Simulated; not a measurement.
# CsSnI3 (model cell, started as cubic perovskite with Sn in the octahedra), mode at q = (-0.5, -0.5, -0.5) of 20.4i cm⁻¹, pattern of space group no. 167: energy from the parent against largest atomic shift, fitted and tested on a withheld row

System: CsSnI3 (model cell, started as cubic perovskite with Sn in the octahedra), mode at q = (-0.5, -0.5, -0.5) of 20.4i cm⁻¹, pattern of space group no. 167, 2 Cs, 2 Sn and 6 I in the cell. Cell as run: a = 8.677, b = 8.677, c = 8.677 Å, angles 90.0, 60.0, 60.0°, 10 atoms. From the study “What CsSnI3 (model cell, started as cubic perovskite with Sn in the octahedra) distorts into”.

Method: DFT PBEsol, scalar-relativistic, plane waves, PAW; PAW set soft_1. Settings shared by all rows: cutoff 420 eV, 6×6×6 k-mesh. Of the 4 patterns followed to their end from this parent, this one ends 2.40 meV/atom above the lowest, P4/mbm. Another end point lies within 1 meV/atom; how such a difference moves with mesh and cutoff was not tested. Each path keeps the symmetry of its pattern, so a lower phase may lie along a pattern not tried. Spin-orbit coupling is left out, which can matter for the heavy elements here. A phonon run warned that its eigensolver left some bands unconverged in a pass.

Results; the value marked ? is withheld:

| largest atomic shift (Å) | energy from the parent (meV/atom) |
| --- | --- |
| 0 | 0.000 |
| 0.04 | -0.082 |
| 0.08 | -0.322 |
| 0.14 | -0.951 |
| 0.22 | -2.150 |
| 0.32 | ? |
| 0.45 | -4.540 |
| 0.6 | 0.197 |

**Question.** What energy from the parent should the row at largest atomic shift = 0.32 Å hold? Fit a suitable law to the other rows.

**Law.** Measured from the parent, where it is zero, the energy is expanded in even powers of the amplitude, as for a mode whose two signs are alike. In symbols, E = c2 u² + c4 u⁴ + c6 u⁶, with energy from the parent in meV/atom.

**Fit.** Least squares on 6 rows gives c2 = -51.2452, c4 = 140.395 and c6 = 9.64642.

| largest atomic shift (Å) | computed | fit | computed − fit |
| --- | --- | --- | --- |
| 0.04 | -0.082 | -0.0816 | -0.0004 |
| 0.08 | -0.322 | -0.3222 | 0.0002 |
| 0.14 | -0.951 | -0.9504 | -0.0006 |
| 0.22 | -2.150 | -2.1503 | 0.0003 |
| 0.45 | -4.540 | -4.5400 | 0.0000 |
| 0.6 | 0.197 | 0.1970 | 0.0000 |

The quadratic term is negative, so the parent is unstable along this mode; the fit's minimum lies at u = 0.423 Å, 4.62 meV/atom down.

**Prediction.** At largest atomic shift = 0.32 Å the law predicts -3.7650 meV/atom. The computed value is -3.764 meV/atom, 0.0010 above the prediction (under 0.1 % of it). The row lies between fitted rows, so this is an interpolation. The miss is 3.1 times the rms residual of the fit, 0.0003.

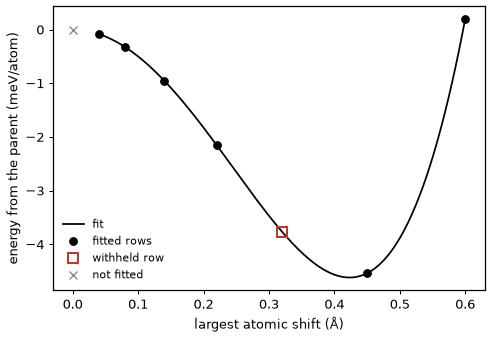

The rows, the fitted law and the withheld row.

Measured cost of this study's runs, whether or not they are used above (PBEsol, CsSnI3, cutoff 420 eV), all on 8 threads of Arm Neoverse V2, shared host:

| run | atoms | k-mesh | q-mesh | runs | wall time |
| --- | --- | --- | --- | --- | --- |
| SCF | 5 | 4×4×4 | – | 1 | 1.1 s |
| cell relaxation | 5 | 6×6×6 | – | 2 | 5.6 to 7.7 s each |
| DFPT phonons | 5 | 6×6×6 | – | 1 | 43 s |
| DFPT phonons | 5 | 6×6×6 | 2×2×2 | 1 | 3.9 min |
| SCF | 10 | 6×4×4 | – | 8 | 7.3 to 8 s each |
| cell relaxation | 10 | 6×4×4 | – | 1 | 52 s |
| cell relaxation | 10 | 4×4×6 | – | 1 | 20 s |
| DFPT phonons | 10 | 4×4×6 | – | 1 | 9.6 min |
| SCF | 10 | 6×6×6 | – | 16 | 5.7 to 15 s each |
| cell relaxation | 10 | 6×6×6 | – | 2 | 29 to 85 s each |

[Hosts, paths, dates, database ids (printed as entryN), source tags and the programs' standing remarks are cut or masked in the printed files.]
